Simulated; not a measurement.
**Run report: Ga2O3, geometry relaxation**

System: Ga2O3 (P-3m1, 5 atoms in the cell).
Method: DFT, pbe96, plane waves, PAW.

The structure was built on a prototype by a generator; it need not be a known phase.

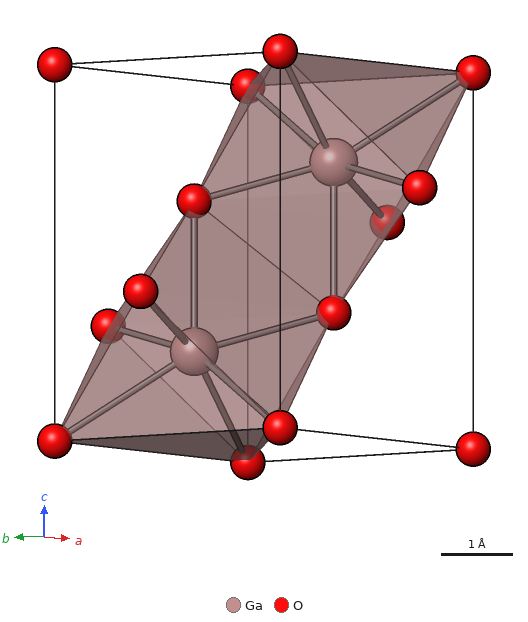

*The input geometry (polyhedral view of the cell of the calculation, seen at an oblique angle; polyhedra are completed across the faces of the cell).*

The input
```yaml
crystal:
  lattice:
    - [3.4529274811, 0.0, 0.0]
    - [-1.7264637405, 2.9903229161, 0.0]
    - [0.0, 0.0, 5.3865668705]
  atoms:
    - { symbol: Ga, position: [0.3333333333, 0.6666666667, 0.245] }
    - { symbol: Ga, position: [0.6666666667, 0.3333333333, 0.755] }
    - { symbol: O, position: [0.0, 0.0, 0.0] }
    - { symbol: O, position: [0.3333333333, 0.6666666667, 0.645] }
    - { symbol: O, position: [0.6666666667, 0.3333333333, 0.355] }
kpoints:
  mp_grid: { grid: [11, 11, 7] }
scf:
  occupations: { method: fermi_dirac, width: 0.08 }
  max_iter: 75
hamiltonian:
  xc: pbe96
  pseudopotentials: { kind: paw }
output:
  forces: true
  stress: true
relax:
  f_tol: 0.005
  max_steps: 80
  cell: {}
```

Run on 2 threads of Intel Xeon (Granite Rapids), 64 GiB of memory available, shared host.

Command:
```bash
dft run input.yaml --threads 2 --pin off --max-ram 5120MiB --backend cpu --events-out ev --progress --plain --runs-dir out
```

The program's output
```
Error: YAML parse error: error: line 18 column 7: hamiltonian.xc: unknown variant `pbe96`, expected one of `lda`, `lda-pw`, `pw92`, `pbe`, `pbesol`, `rpbe`, `revpbe`, `blyp`, `pbe0`, `revpbe0`, `b3lyp`, `b3lyp5`, `hse06`, `wpbeh`, `hiss`, `lc_wpbe`, `cam_b3lyp`, `hf`, `r2scan`, `r2scanh`, `r2scan0`, `r2scan50`
  --> <input>:18:7
   |
16 |   max_iter: 75
17 | hamiltonian:
18 |   xc: pbe96
   |       ^ hamiltonian.xc: unknown variant `pbe96`, expected one of `lda`, `lda-pw`, `pw92`, `pbe`, `pbesol`, `rpbe`, `revpbe`, `blyp`, `pbe0`, `revpbe0`, `b3lyp`, `b3lyp5`, `hse06`, `wpbeh`, `hiss`, `lc_wpbe`, `cam_b3lyp`, `hf`, `r2scan`, `r2scanh`, `r2scan0`, `r2scan50`
19 |   pseudopotentials: { kind: paw }
20 | output:
   |
```

What the run reported

```tsv
quantity	value
outcome	refused by the program
space group (tolerance 0.01 Å)	P-3m1 (164)
```

The input was spoiled on purpose: an unknown functional (`hamiltonian.xc`). The program refused the input: “YAML parse error: error: line 18 column 7: hamiltonian.xc: unknown variant `pbe96`, expected one of `lda`, `lda-pw`, `pw92`, `pbe`, `pbesol`, `rpbe`, `revpbe`, `blyp`, `pbe0`, `revpbe0`, `b3lyp`, `b3lyp5`, `hse06`, `wpbeh`, `hiss`, `lc_wpbe`, `cam_b3lyp`, `hf`, `r2scan`, `r2scanh`, `r2scan0`, `r2scan50` --> …”

Timing: the run behind this (5 atoms in its input) lasted 0.02 s of wall time on 2 threads of Intel Xeon 6975P-C (Granite Rapids). The machine was shared, and the program was a development build.
